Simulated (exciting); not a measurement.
# Core excitons at the N K edge of Be3N2

How far do the exchange and direct terms reshape the N K edge of Be3N2?

Program: exciting sodium. Level of theory: X-ray absorption, core-level Bethe-Salpeter equation, exchange and statically screened direct term, Tamm-Dancoff, all-electron LAPW+lo LDA. Results are calculated unless marked as measured.

### 1. Set-up

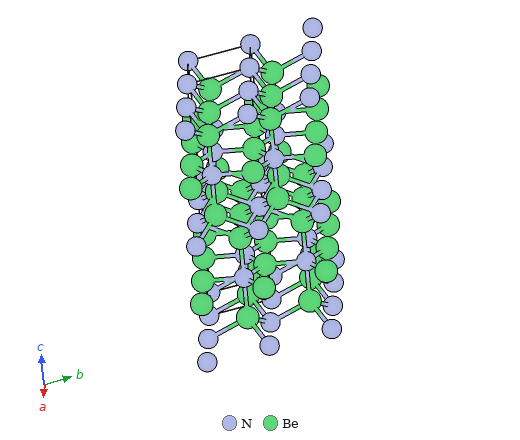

The starting structure, seen slightly off an axis (nitrogen light blue, beryllium green). 3×2×1 cells are drawn. Bonds to atoms that aren't drawn are left out. Some periodic images of atoms are drawn too.

Coordinates:

```xyz
10
Lattice="2.8417 0.0000 0.0000 -1.4208 2.4610 0.0000 0.0000 0.0000 9.7468" Properties=species:S:1:pos:R:3 pbc="T T T"
N     1.4208    0.8203    7.3101
N     0.0000    1.6406    2.4367
N     0.0000    0.0000    4.8734
N     0.0000    0.0000    0.0000
Be    0.0000    0.0000    7.3101
Be    0.0000    0.0000    2.4367
Be    0.0000    1.6406    4.1084
Be    1.4208    0.8203    8.9819
Be    1.4208    0.8203    5.6384
Be    0.0000    1.6406    0.7650
```

Differences between curves are given as r.m.s. difference over r.m.s. height.

### 2. The self-consistent potential

The species files are the program's own, with muffin-tin radii set in the input.

Contents of input.xml:

```
<input>
  <title>Be3N2</title>
  <structure speciespath="." autormt="false" epslat="1.0e-5">
    <crystal>
      <basevect>5.3699954708 0.0000000000 0.0000000000</basevect>
      <basevect>-2.6849977355 4.6505524959 0.0000000000</basevect>
      <basevect>0.0000000000 0.0000000000 18.4188600858</basevect>
    </crystal>
    <species speciesfile="N.xml" rmt="1.504">
      <atom coord="0.6666666667 0.3333333333 0.7500000000"/>
      <atom coord="0.3333333333 0.6666666667 0.2500000000"/>
      <atom coord="0.0000000000 0.0000000000 0.5000000000"/>
      <atom coord="0.0000000000 0.0000000000 0.0000000000"/>
    </species>
    <species speciesfile="Be.xml" rmt="1.504">
      <atom coord="0.0000000000 0.0000000000 0.7500000000"/>
      <atom coord="0.0000000000 0.0000000000 0.2500000000"/>
      <atom coord="0.3333333333 0.6666666667 0.4215140300"/>
      <atom coord="0.6666666667 0.3333333333 0.9215140300"/>
      <atom coord="0.6666666667 0.3333333333 0.5784859700"/>
      <atom coord="0.3333333333 0.6666666667 0.0784859700"/>
    </species>
  </structure>
  <groundstate do="fromscratch" xctype="LDA_PW" ngridk="6 6 2" rgkmax="6.5" gmaxvr="14" nempty="8" swidth="0.001" maxscl="100" epsengy="1e-5"/>
</input>
```

Started as:

```console
> OMP_NUM_THREADS=1 mpirun -n 4 exciting
```

Output:

```text
EXCITING SODIUM started
********************************************************************************
* Ground-state run starting from atomic densities                              *
********************************************************************************
+ Starting initialization                                                      +
 Lattice vectors (cartesian) :
      5.3699954708      0.0000000000      0.0000000000
     -2.6849977355      4.6505524959      0.0000000000
      0.0000000000      0.0000000000     18.4188600858
 Reciprocal lattice vectors (cartesian) :
      1.1700541167      0.6755310593     -0.0000000000
      0.0000000000      1.3510621185      0.0000000000
      0.0000000000     -0.0000000000      0.3411278048
 Unit cell volume                           :     459.9824047818
 Brillouin zone volume                      :       0.5392602214
 Species :    1 (N)
     parameters loaded from                 :    N.xml
     name                                   :    nitrogen
     nuclear charge                         :      -7.00000000
     electronic charge                      :       7.00000000
     atomic mass                            :   25532.72506000
     muffin-tin radius                      :       1.50400000
     # of radial points in muffin-tin       :     250
     atomic positions (lattice) :
       1 :   0.00000000  0.00000000  0.00000000
       2 :   0.66666667  0.33333333  0.50000000
       3 :   0.33333333  0.66666667  0.75000000
       4 :   0.33333333  0.66666667  0.25000000
 Species :    2 (Be)
     parameters loaded from                 :    Be.xml
     name                                   :    beryllium
     nuclear charge                         :      -4.00000000
     electronic charge                      :       4.00000000
     atomic mass                            :   16428.20279000
     muffin-tin radius                      :       1.50400000
     # of radial points in muffin-tin       :     250
     atomic positions (lattice) :
       1 :   0.33333333  0.66666667  0.00000000
       2 :   0.33333333  0.66666667  0.50000000
       3 :   0.66666667  0.33333333  0.67151403
       4 :   0.00000000  0.00000000  0.17151403
       5 :   0.00000000  0.00000000  0.82848597
       6 :   0.66666667  0.33333333  0.32848597
 Total number of atoms per unit cell        :      10
 Spin treatment                             :    spin-unpolarised
 Number of Bravais lattice symmetries       :      24
 Number of crystal symmetries               :      24
 k-point grid                               :       6    6    2
 Total number of k-points                   :      14
 k-point set is reduced with crystal symmetries
 R^MT_min * |G+k|_max (rgkmax)              :       6.50000000
 Species with R^MT_min                      :       1 (N)
 Maximum |G+k| for APW functions            :       4.32180851
 Maximum |G| for potential and density      :      14.00000000
 G-vector grid sizes                        :      24    24    90
 Total number of G-vectors                  :   21305
 Maximum angular momentum used for
     APW functions                          :       8
     computing H and O matrix elements      :       8
     potential and density                  :       8
     inner part of muffin-tin               :       2
 Total nuclear charge                       :     -52.00000000
 Total electronic charge                    :      52.00000000
 Total core charge                          :      20.00000000
 Total valence charge                       :      32.00000000
 Number of empty states                     :       8
 Total number of valence states             :      25
 Maximum Hamiltonian size                   :     671
 Maximum number of plane-waves              :     649
 Total number of local-orbitals             :      22
 Exchange-correlation type                  :       3
     Perdew-Wang, Phys. Rev. B 45, 13244 (1992)
 Smearing scheme                            :    Gaussian
 Smearing width                             :       0.00100000
 Using multisecant Broyden potential mixing
+ Ending initialization                                                        +
********************************************************************************
* Groundstate module started                                                   *
********************************************************************************
 Output level for this task is set to normal
+ Self-consistent loop started                                                 +
 Density and potential initialised from atomic data
+ SCF iteration number :    1                                                  +
 Total energy                               :      -314.05809716
 _______________________________________________________________
 Fermi energy                               :         0.25491191
 Kinetic energy                             :       299.63954365
 Coulomb energy                             :      -570.14921498
 Exchange energy                            :       -40.09377294
 Correlation energy                         :        -3.45465290
 DOS at Fermi energy (states/Ha/cell)       :         0.00000000
 Electron charges :
     core                                   :        20.00000000
     core leakage                           :         0.03559876
     valence                                :        32.00000000
     interstitial                           :        12.16389898
     charge in muffin-tin spheres :
                  atom     1     N          :         6.41698669
                  atom     2     N          :         6.41698669
                  atom     3     N          :         6.08359850
                  atom     4     N          :         6.08359850
                  atom     5    Be          :         2.52143616
                  atom     6    Be          :         2.52143616
                  atom     7    Be          :         2.44801458
                  atom     8    Be          :         2.44801458
                  atom     9    Be          :         2.44801458
                  atom    10    Be          :         2.44801458
     total charge in muffin-tins            :        39.83610102
     total charge                           :        52.00000000
 Estimated fundamental gap                  :         0.19887161
        valence-band maximum at    1      0.0000  0.0000  0.0000
     conduction-band minimum at    4      0.5000  0.0000  0.0000
[... further iterations ...]
| Convergence targets achieved. Performing final SCF iteration                 +
 Total energy                               :      -305.61740219
 _______________________________________________________________
 Fermi energy                               :         0.29294149
 Kinetic energy                             :       303.16307467
 Coulomb energy                             :      -566.08809708
 Exchange energy                            :       -39.27431754
 Correlation energy                         :        -3.41806224
 DOS at Fermi energy (states/Ha/cell)       :         0.00000000
 Electron charges :
     core                                   :        20.00000000
     core leakage                           :         0.03463425
     valence                                :        32.00000000
     interstitial                           :        13.50649409
     charge in muffin-tin spheres :
                  atom     1     N          :         5.84636109
                  atom     2     N          :         5.84636109
                  atom     3     N          :         5.71671014
                  atom     4     N          :         5.71671014
                  atom     5    Be          :         2.61225308
                  atom     6    Be          :         2.61225308
                  atom     7    Be          :         2.53571432
                  atom     8    Be          :         2.53571432
                  atom     9    Be          :         2.53571432
                  atom    10    Be          :         2.53571432
     total charge in muffin-tins            :        38.49350591
     total charge                           :        52.00000000
 Estimated fundamental gap                  :         0.11990072
        valence-band maximum at    1      0.0000  0.0000  0.0000
     conduction-band minimum at    4      0.5000  0.0000  0.0000
+ Self-consistent loop stopped                                                 +
 STATE.OUT is written
********************************************************************************
* Groundstate module stopped                                                   *
********************************************************************************
 Total time spent (seconds)                 :        69.93
| EXCITING SODIUM stopped                                                      =
```

It took 72 s on 4 MPI ranks of Arm Neoverse V1, shared host.

The mesh shows a gap of 3.26 eV. Core levels (Dirac, from the valence top):

```tsv
atom	level	energy (eV)
N	1s1/2	-370.4
Be	1s1/2	-95.8
```

### 3. A richer basis for the empty states

Each species file gets more local orbitals, built from u and its energy derivative at 0.15 Ha and u at 0.9 Ha.

input.xml is that of step 2.

Contents of SPECIES.xml, added lines:

```
<lo l="L">  <!-- L = 0, 1, 2 -->
  <wf matchingOrder="0" trialEnergy="0.1500" searchE="false"/>
  <wf matchingOrder="1" trialEnergy="0.1500" searchE="false"/>
  <wf matchingOrder="0" trialEnergy="0.9000" searchE="false"/>
</lo>
```

Started as:

```console
> OMP_NUM_THREADS=1 mpirun -n 4 exciting
```

Output:

```text
EXCITING SODIUM started
********************************************************************************
* Ground-state run starting from atomic densities                              *
********************************************************************************
+ Starting initialization                                                      +
[... lattice and species ...]
 Spin treatment                             :    spin-unpolarised
 Number of Bravais lattice symmetries       :      24
[...]
total charge in muffin-tins            :        44.99078072
     total charge                           :        52.00000000
+ Self-consistent loop stopped                                                 +
 STATE.OUT is written
********************************************************************************
* Groundstate module stopped                                                   *
********************************************************************************
 Total time spent (seconds)                 :       137.89
| EXCITING SODIUM stopped                                                      =
[key lines of the parts left out:]
Total energy                               :      -334.18597486
Fermi energy                               :        -0.04260373
```

Wall time 2.3 min (4 MPI ranks).

Against the first ground state the total energy moves by -77739 meV an atom and the gap by -3.26 eV. That is too much for a mere gain of freedom: a spurious state has entered, so the shipped basis is kept.

[end of part 1 of 3]

[Banner, clock and machine lines of the logs are left out without a mark of their own.]

[Logs are printed without paths, hosts, clocks, repeated set-up lines and the standing remarks that a program may print on its own settings, such as how far it seeks lower states.]

[Hosts, paths, dates, database ids (printed as entryN), source tags and the programs' standing remarks are cut or masked in the printed files.]
